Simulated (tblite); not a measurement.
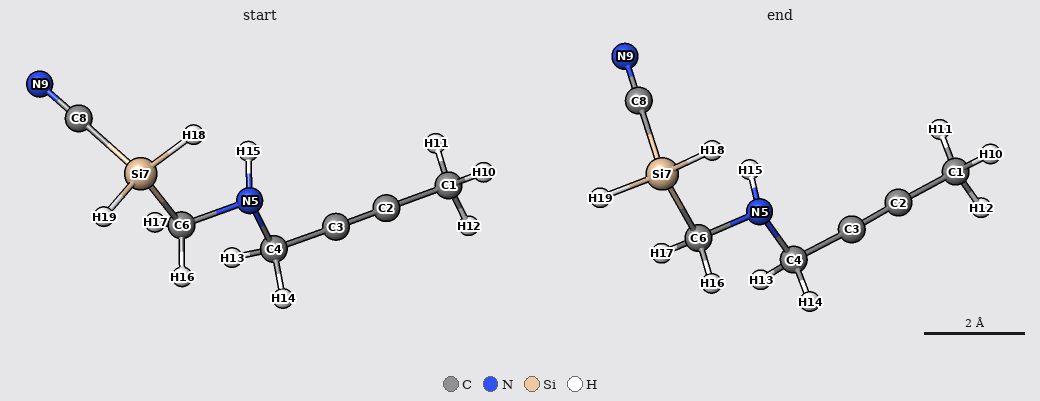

The structure of C₆H₁₀N₂Si before (left) and after (right) a relaxation, at one scale.

Style: ball-and-stick. Shown at a tilt.

Level of theory: GFN2-xTB geometry optimisation, gas phase (tblite). 

### Describe what moved and what it gained.

N9 moves most after the best rigid fit: 1.49 Å. Largest moves by element: N 1.49 Å, C 0.91 Å, H 0.76 Å, Si 0.05 Å. Some distances before and after: C6–Si7 1.842 → 1.905 Å, C1–C2 1.491 → 1.447 Å, N5–C6 1.488 → 1.450 Å, Si7–C8 1.834 → 1.871 Å. Bond angles that change, for instance: N5–C6–H17 102.7° → 112.8°, C4–N5–C6 103.5° → 113.1°, N5–C4–H13 106.5° → 112.2°. Groups turn about C6–Si7 by about 45°. After 170 geometry steps the energy has fallen by 52.3 kJ/mol. Cost: 1.4 s on 1 thread of Arm Neoverse V1, with other jobs on the host.
